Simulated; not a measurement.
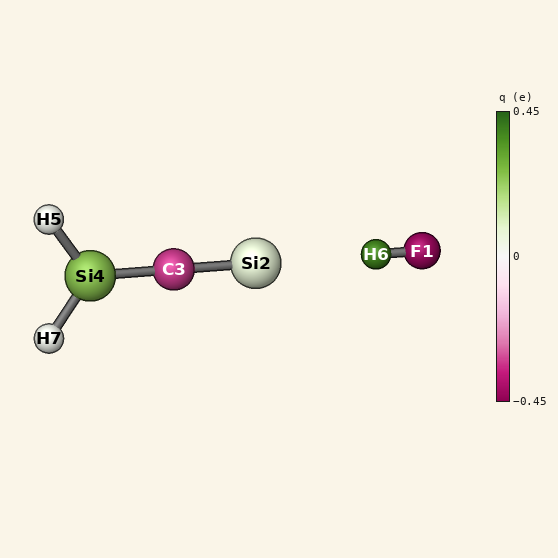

Atoms are coloured by their Mulliken charges. The computed structure is the end point of a PBE0-D4/def2-TZVP optimisation. No frequency run is at hand to confirm it as a minimum. Level of theory: RKS PBE0-D4/def2-TZVP.

**Which atom carries the highest charge (most positive or least negative)?**

H6 (0.38 e).

**And the lowest?**

F1 (−0.42 e).

Give the Mulliken charges atom by atom.

| atom | value (e) |
| --- | --- |
| F1 | −0.42 |
| Si2 | 0.07 |
| C3 | −0.33 |
| Si4 | 0.25 |
| H5 | 0.02 |
| H6 | 0.38 |
| H7 | 0.02 |

Mulliken values depend strongly on the basis set and can even reverse the polarity of a bond.

Time and hardware: the PBE0-D4/def2-TZVP run behind this (7 atoms in its input) took 43 s of wall time on 2 threads of AMD EPYC 9R45. The host was shared, so the time is rough. The program was a development build.
